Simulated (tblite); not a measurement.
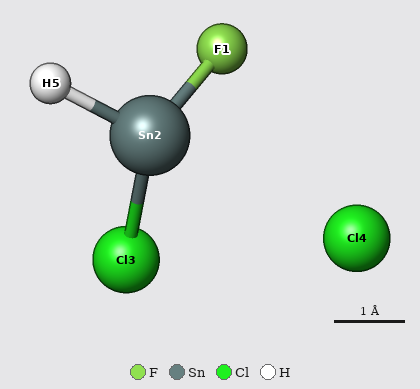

Figure 1. The structure as given in the input (ball-and-stick view, seen at a tilt; atoms are numbered from 1 in the order of the input). Sticks mark near contacts.

## Run report: SnHCl$_{2}$F, energy and gradient calculation

The run: energy and gradient calculation of SnHCl$_{2}$F. Method and program: GFN2-xTB, U-SCC (tblite 0.8.0).

A bond length was changed on purpose from its optimised value. The run did not end well.

### Input (calc.py)
```python
import json
import numpy as np
from ase.io import read
from tblite.ase import TBLite
from ase.units import kJ, mol as mol_
from ase.units import Debye

atoms = read("geom.xyz")
start = atoms.get_positions()

atoms.calc = TBLite(method="GFN2-xTB", accuracy=0.1, spin_polarization=1.0)
print(f"Potential energy: {atoms.get_potential_energy() / (kJ / mol_):.6f} kJ/mol")
print(f"Dipole: {np.linalg.norm(atoms.get_dipole_moment()) / Debye:.4f} D")
for a, q in zip(atoms, atoms.get_charges()):
    print(f"{a.symbol}{a.index + 1} {q:+.4f}")
print("Forces (eV/angstrom):")
for a, F in zip(atoms, atoms.get_forces()):
    print(f"{a.symbol:<2} {F[0]:11.6f} {F[1]:11.6f} {F[2]:11.6f}")
json.dump(dict(energy=atoms.get_potential_energy(), forces=atoms.get_forces().tolist(), dipole=atoms.get_dipole_moment().tolist(), charges=atoms.get_charges().tolist(),
               symbols=atoms.get_chemical_symbols(), start=start.tolist(), final=atoms.positions.tolist()), open("results.json", "w"))
```

### File geom.xyz
```
5

F      2.767132    -1.193118     2.298999
Sn     2.707932    -0.723618     0.457799
Cl     3.080332    -2.675818    -0.684401
Cl    -2.030200     0.775900    -0.398000
H      3.862232     0.471282     0.151399
```

Hardware: 1 thread of Intel Xeon @ 2.70GHz, 189 GiB of memory available, shared host.

Launched with:
```bash
python calc.py
```

### Output
```
------------------------------------------------------------
  cycle        total energy    energy error   density error
------------------------------------------------------------
      1     -16.02672120944  -1.6033659E+01   2.8037124E-01
      2     -14.58623993737   1.4404813E+00   4.1746278E-01
      3     -16.41188285460  -1.8256429E+00   1.3504966E-01
      4     -16.24851615375   1.6336670E-01   2.2523480E-01
      5     -16.18729694854   6.1219205E-02   1.7570021E-01
      6     -16.32529895057  -1.3800200E-01   1.4619640E-01
      7     -16.08140957535   2.4388938E-01   1.9784634E-01
      8     -16.07932151151   2.0880638E-03   1.9386383E-01
      9     -16.08882266052  -9.5011490E-03   1.8931392E-01
     10     -16.30387605525  -2.1505339E-01   1.6502393E-01
     11     -16.30486314731  -9.8709206E-04   1.6477991E-01
     12     -16.30654986581  -1.6867185E-03   1.5674306E-01
     13     -16.31096169975  -4.4118339E-03   1.4834063E-01
     14     -16.31336935177  -2.4076520E-03   1.4245033E-01
     15     -16.31847728075  -5.1079290E-03   1.3526091E-01
     16     -16.31779291819   6.8436256E-04   1.3557265E-01
     17     -16.31569082789   2.1020903E-03   1.3816842E-01
     18     -16.31660825844  -9.1743055E-04   1.3734037E-01
     19     -16.10016239705   2.1644586E-01   2.0387900E-01
     20     -16.06308320705   3.7079190E-02   2.1683604E-01
     21     -16.05866643326   4.4167738E-03   2.3063707E-01
     22     -16.06023100753  -1.5645743E-03   2.2747904E-01
     23     -16.06440303054  -4.1720230E-03   2.2269974E-01
     24     -16.05569792448   8.7051061E-03   2.2951193E-01
     25     -16.25558771594  -1.9988979E-01   1.6381995E-01
     26     -16.32288658274  -6.7298867E-02   1.3271189E-01
     27     -16.05159953542   2.7128705E-01   2.3006958E-01
     28     -16.31061843748  -2.5901890E-01   1.4748720E-01
     29     -16.05678353825   2.5383490E-01   2.1982541E-01
     30     -16.30782107456  -2.5103754E-01   1.5366545E-01
     31     -16.06603718774   2.4178389E-01   2.1086678E-01
     32     -16.30818211496  -2.4214493E-01   1.5477061E-01
     33     -16.34079943495  -3.2617320E-02   1.2123257E-01
     34     -16.35515246614  -1.4353031E-02   1.0747400E-01
     35     -16.38422388525  -2.9071419E-02   8.3763904E-02
     36     -16.42183136316  -3.7607478E-02   4.3541389E-02
     37     -16.21654076654   2.0529060E-01   1.7074079E-01
     38     -16.30631509858  -8.9774332E-02   1.3630178E-01
     39     -16.32874649459  -2.2431396E-02   1.3235799E-01
     40     -16.34854271071  -1.9796216E-02   1.1374850E-01
     41     -16.37731389677  -2.8771186E-02   8.9739976E-02
     42     -16.22632202149   1.5099188E-01   1.6686516E-01
     43     -16.10806163905   1.1826038E-01   2.0005263E-01
     44     -16.31395162710  -2.0588999E-01   1.4839289E-01
     45     -16.32156365774  -7.6120306E-03   1.3654049E-01
     46     -16.32269717550  -1.1335178E-03   1.3490020E-01
     47     -16.32647873758  -3.7815621E-03   1.3062760E-01
     48     -16.29662116902   2.9857569E-02   1.4098557E-01
     49     -16.34572386162  -4.9102693E-02   1.1761901E-01
     50     -16.07915574506   2.6656812E-01   2.0838489E-01
     51     -16.31659254149  -2.3743680E-01   1.4315886E-01
     52     -16.37049858907  -5.3906048E-02   9.4661135E-02
     53     -16.07659023853   2.9390835E-01   2.0888237E-01
     54     -16.31593612467  -2.3934589E-01   1.4327497E-01
     55     -16.37244918513  -5.6513060E-02   9.2923795E-02
     56     -16.07576346969   2.9668572E-01   2.0899579E-01
     57     -16.31578128885  -2.4001782E-01   1.4311395E-01
     58     -16.37805524824  -6.2273959E-02   8.8031623E-02
     59     -16.07518410167   3.0287115E-01   2.0905787E-01
     60     -16.31576412627  -2.4058002E-01   1.4291059E-01
     61     -16.38441276051  -6.8648634E-02   8.2280556E-02
     62     -16.07516667219   3.0924609E-01   2.0899259E-01
     63     -16.31583690886  -2.4067024E-01   1.4266957E-01
     64     -16.39012356369  -7.4286655E-02   7.6885192E-02
     65     -16.07577032699   3.1435324E-01   2.0878303E-01
     66     -16.31593687442  -2.4016655E-01   1.4245054E-01
     67     -16.39444015900  -7.8503285E-02   7.2636430E-02
     68     -16.07682871293   3.1761145E-01   2.0847653E-01
     69     -16.31604647801  -2.3921777E-01   1.4225857E-01
     70     -16.39759594820  -8.1549470E-02   6.9421954E-02
     71     -16.07822064312   3.1937531E-01   2.0810124E-01
     72     -16.31615944709  -2.3793880E-01   1.4208943E-01
     73     -16.39992408221  -8.3764635E-02   6.6984398E-02
     74     -16.07989058358   3.2003350E-01   2.0766668E-01
     75     -16.31627364791  -2.3638306E-01   1.4193852E-01
     76     -16.40168932203  -8.5415674E-02   6.5095462E-02
     77     -16.08182153832   3.1986778E-01   2.0717338E-01
     78     -16.31638855829  -2.3456702E-01   1.4180206E-01
     79     -16.40309564814  -8.6707090E-02   6.3563616E-02
     80     -16.08402278282   3.1907287E-01   2.0661603E-01
     81     -16.31650426171  -2.3248148E-01   1.4167731E-01
     82     -16.40429062802  -8.7786366E-02   6.2241511E-02
     83     -16.08652320024   3.1776743E-01   2.0598492E-01
     84     -16.31662118019  -2.3009798E-01   1.4156213E-01
     85     -16.40537840786  -8.8757228E-02   6.1019665E-02
     86     -16.08936901317   3.1600939E-01   2.0526608E-01
     87     -16.31673999878  -2.2737099E-01   1.4145477E-01
     88     -16.40643414957  -8.9694151E-02   5.9814751E-02
     89     -16.09262537591   3.1380877E-01   2.0444053E-01
     90     -16.31686167801  -2.2423630E-01   1.4135368E-01
     91     -16.40751627663  -9.0654599E-02   5.8557709E-02
     92     -16.09638226887   3.1113401E-01   2.0348225E-01
     93     -16.31698754023  -2.2060527E-01   1.4125728E-01
     94     -16.40867671819  -9.1689178E-02   5.7182254E-02
     95     -16.10076700716   3.0790971E-01   2.0235447E-01
     96     -16.31711945127  -2.1635244E-01   1.4116379E-01
     97     -16.40997061824  -9.2851167E-02   5.5612101E-02
     98     -16.10596928802   3.0400133E-01   2.0100218E-01
     99     -16.31726018383  -2.1129090E-01   1.4107089E-01
    100     -16.41146839670  -9.4208213E-02   5.3742458E-02
    101     -16.11229411491   2.9917428E-01   1.9933643E-01
    102     -16.31741419985  -2.0512008E-01   1.4097512E-01
    103     -16.41327622079  -9.5862021E-02   5.1404698E-02
    104     -16.12028645448   2.9298977E-01   1.9719708E-01
    105     -16.31758956902  -1.9730311E-01   1.4087017E-01
    106     -16.41558043578  -9.7990867E-02   4.8282041E-02
    107     -16.13107548446   2.8450495E-01   1.9424800E-01
    108     -16.31780364685  -1.8672816E-01   1.4074183E-01
    109     -16.41876353636  -1.0095989E-01   4.3660965E-02
    110     -16.14757228863   2.7119125E-01   1.8960117E-01
    111     -16.31810534042  -1.7053305E-01   1.4054670E-01
    112     -16.42374729798  -1.0564196E-01   3.5486630E-02
    113     -16.18043425178   2.4331305E-01   1.7980976E-01
    114     -16.31871596793  -1.3828172E-01   1.4007002E-01
    115     -16.43228751731  -1.1357155E-01   1.6606220E-02
    116     -16.29910235350   1.3318516E-01   1.3596116E-01
    117     -16.32311178591  -2.4009432E-02   1.3592752E-01
    118     -16.30477239814   1.8339388E-02   1.3410959E-01
    119     -16.32660470798  -2.1832310E-02   1.3281622E-01
    120     -16.25265919171   7.3945516E-02   1.5549471E-01
    121     -16.32251100978  -6.9851818E-02   1.3652826E-01
    122     -16.38634925523  -6.3838245E-02   8.5997675E-02
    123     -16.35212385274   3.4225402E-02   1.1239498E-01
    124     -16.11145084531   2.4067301E-01   1.9906243E-01
    125     -16.31917699184  -2.0772615E-01   1.3988323E-01
    126     -16.40414061258  -8.4963621E-02   6.3292759E-02
    127     -16.14645313420   2.5768748E-01   1.8943379E-01
    128     -16.31931961021  -1.7286648E-01   1.3962113E-01
    129     -16.42053431030  -1.0121470E-01   4.1045381E-02
    130     -16.19547156300   2.2506275E-01   1.7457862E-01
    131     -16.32020988983  -1.2473833E-01   1.3884579E-01
    132     -16.43334096033  -1.1313107E-01   1.2637209E-02
    133     -16.35580279052   7.7538170E-02   1.0592800E-01
    134     -16.33389841507   2.1904375E-02   1.2714011E-01
    135     -16.17864685694   1.5525156E-01   1.8000779E-01
    136     -16.32121795979  -1.4257110E-01   1.3807702E-01
    137     -16.43131768194  -1.1009972E-01   1.8213922E-02
    138     -16.32481064919   1.0650703E-01   1.2289478E-01
    139     -16.32951692052  -4.7062713E-03   1.3084058E-01
    140     -16.25754666865   7.1970252E-02   1.5294008E-01
    141     -16.32508576993  -6.7539101E-02   1.3463851E-01
    142     -16.39927959313  -7.4193823E-02   7.3989706E-02
    143     -16.37099498715   2.8284606E-02   9.7281000E-02
    144     -16.12866670864   2.4232828E-01   1.9389598E-01
    145     -16.32055204157  -1.9188533E-01   1.3889837E-01
    146     -16.40746825967  -8.6916218E-02   5.9736214E-02
    147     -16.18176915723   2.2569910E-01   1.7851981E-01
    148     -16.32148686723  -1.3971771E-01   1.3785604E-01
    149     -16.43106280443  -1.0957594E-01   1.8896431E-02
    150     -16.32383962185   1.0722318E-01   1.2316005E-01
    151     -16.33080813522  -6.9685134E-03   1.2990962E-01
    152     -16.28087282405   4.9935311E-02   1.4334265E-01
    153     -16.32825047674  -4.7377653E-02   1.3203975E-01
    154     -16.36695509776  -3.8704621E-02   9.8878586E-02
    155     -16.34818112847   1.8773969E-02   1.1613506E-01
    156     -16.17199182193   1.7618931E-01   1.8151058E-01
    157     -16.32239847187  -1.5040665E-01   1.3717756E-01
    158     -16.42752566821  -1.0512720E-01   2.7950054E-02
    159     -16.29939337633   1.2813229E-01   1.3466560E-01
    160     -16.32924462942  -2.9851253E-02   1.3128967E-01
    161     -16.34616561711  -1.6920988E-02   1.1153476E-01
    162     -16.34230490261   3.8607145E-03   1.2088842E-01
    163     -16.22626514900   1.1603975E-01   1.6382080E-01
    164     -16.32502138376  -9.8756235E-02   1.3491078E-01
    165     -16.43184515710  -1.0682377E-01   2.4009895E-02
    166     -16.43369391520  -1.8487581E-03   1.3397012E-02
    167     -16.42704525879   6.6486564E-03   3.5641922E-02
    168     -16.42560898904   1.4362698E-03   3.3154434E-02
    169     -16.30670607063   1.1890292E-01   1.3043662E-01
    170     -16.33070793021  -2.4001860E-02   1.3094319E-01
    171     -16.39900162424  -6.8293694E-02   7.2989171E-02
    172     -16.38246316892   1.6538455E-02   8.7957452E-02
    173     -16.20532123545   1.7714193E-01   1.7002660E-01
    174     -16.32519358841  -1.1987235E-01   1.3553054E-01
    175     -16.42914590509  -1.0395232E-01   2.4267356E-02
    176     -16.33822930360   9.0916601E-02   1.1459235E-01
    177     -16.34037961881  -2.1503152E-03   1.2315981E-01
    178     -16.30006147693   4.0318142E-02   1.3394755E-01
    179     -16.33564392001  -3.5582443E-02   1.2686532E-01
    180     -16.37113491472  -3.5490995E-02   9.4942370E-02
    181     -16.35876346093   1.2371454E-02   1.0845401E-01
    182     -16.22217003804   1.3659342E-01   1.6449189E-01
    183     -16.32721509668  -1.0504506E-01   1.3367448E-01
    184     -16.43395980169  -1.0674471E-01   7.6732193E-03
    185     -16.41160879040   2.2351011E-02   5.8809480E-02
    186     -16.39645937925   1.5149411E-02   7.4115432E-02
    187     -16.21259654433   1.8386283E-01   1.6735380E-01
    188     -16.32630370642  -1.1370716E-01   1.3468919E-01
    189     -16.42792062094  -1.0161691E-01   2.7432614E-02
    190     -16.33985300051   8.8067620E-02   1.1352074E-01
    191     -16.34393138721  -4.0783867E-03   1.2048781E-01
    192     -16.31193023118   3.2001156E-02   1.2820680E-01
    193     -16.34048627479  -2.8556044E-02   1.2316601E-01
    194     -16.36088337528  -2.0397100E-02   1.0146878E-01
    195     -16.35684037381   4.0430015E-03   1.1015806E-01
    196     -16.26110930275   9.5731071E-02   1.5000912E-01
    197     -16.33228533931  -7.1176037E-02   1.2962748E-01
    198     -16.42472329512  -9.2437956E-02   4.0159417E-02
    199     -16.42640210190  -1.6788068E-03   3.1422010E-02
    200     -16.33626230671   9.0139795E-02   1.1518529E-01
    201     -16.34462141473  -8.3591080E-03   1.2014775E-01
    202     -16.34832488998  -3.7034753E-03   1.0886534E-01
    203     -16.35254807493  -4.2231849E-03   1.1384307E-01
    204     -16.31745721957   3.5090855E-02   1.2524522E-01
    205     -16.34300124505  -2.5544025E-02   1.2136119E-01
    206     -16.36861036678  -2.5609122E-02   9.6175786E-02
    207     -16.36446962471   4.1407421E-03   1.0407023E-01
    208     -16.27236921225   9.2100412E-02   1.4526984E-01
    209     -16.33526766770  -6.2898455E-02   1.2743256E-01
    210     -16.42310955540  -8.7841888E-02   4.2740040E-02
    211     -16.42481211161  -1.7025562E-03   3.4917504E-02
    212     -16.33931387332   8.5498238E-02   1.1333681E-01
    213     -16.34852361466  -9.2097413E-03   1.1722927E-01
    214     -16.35702786609  -8.5042514E-03   1.0341362E-01
    215     -16.35933101396  -2.3031479E-03   1.0853118E-01
    216     -16.32051597269   3.8815041E-02   1.2349478E-01
    217     -16.34622667929  -2.5710707E-02   1.1899569E-01
    218     -16.37713330717  -3.0906628E-02   8.9964943E-02
    219     -16.37342876519   3.7045420E-03   9.6578064E-02
    220     -16.28347209988   8.9956665E-02   1.4040938E-01
    221     -16.33884391322  -5.5371813E-02   1.2479454E-01
    222     -16.42072634167  -8.1882428E-02   4.6351614E-02
    223     -16.42239726993  -1.6709283E-03   3.9703561E-02
    224     -16.34050099100   8.1896279E-02   1.1251049E-01
    225     -16.35200834967  -1.1507359E-02   1.1461668E-01
    226     -16.36759696639  -1.5588617E-02   9.6397204E-02
    227     -16.36806487550  -4.6790910E-04   1.0141171E-01
    228     -16.32218438741   4.5880488E-02   1.2242096E-01
    229     -16.34908378637  -2.6899399E-02   1.1691151E-01
    230     -16.38708306056  -3.7999274E-02   8.2109640E-02
    231     -16.38431263596   2.7704246E-03   8.6824984E-02
    232     -16.29767136093   8.6641275E-02   1.3395500E-01
    233     -16.34350249794  -4.5831137E-02   1.2132968E-01
    234     -16.41629518957  -7.2792692E-02   5.2477616E-02
    235     -16.41735639796  -1.0612084E-03   4.8303505E-02
    236     -16.33741539204   7.9941006E-02   1.1405972E-01
    237     -16.35400816324  -1.6592771E-02   1.1316615E-01
    238     -16.38278053267  -2.8772369E-02   8.5301772E-02
    239     -16.38154724779   1.2332849E-03   8.9595812E-02
    240     -16.32304483283   5.8502415E-02   1.2173071E-01
    241     -16.35154753639  -2.8502704E-02   1.1513444E-01
    242     -16.39767595236  -4.6128416E-02   7.2732227E-02
    243     -16.39667353838   1.0024140E-03   7.4551756E-02
    244     -16.31899075864   7.7682780E-02   1.2363839E-01
    245     -16.35087716367  -3.1886405E-02   1.1571974E-01
    246     -16.40569791004  -5.4820746E-02   6.4747803E-02
    247     -16.40557418289   1.2372715E-04   6.4477384E-02
    248     -16.33259787446   7.2976308E-02   1.1654211E-01
    249     -16.35560099532  -2.3003121E-02   1.1202509E-01
    250     -16.39635623415  -4.0755239E-02   7.3767775E-02
------------------------------------------------------------

 total:                                   0.620 sec
tblite.exceptions.TBLiteRuntimeError: SCF not converged in 250 cycles

The above exception was the direct cause of the following exception:

ase.calculators.calculator.CalculationFailed: SCF not converged in 250 cycles
```

### What the run reported

- outcome: not converged
- wall time: 1.4 s
- peak memory: 0.087 GiB

The run did not converge. Its last values are not results.
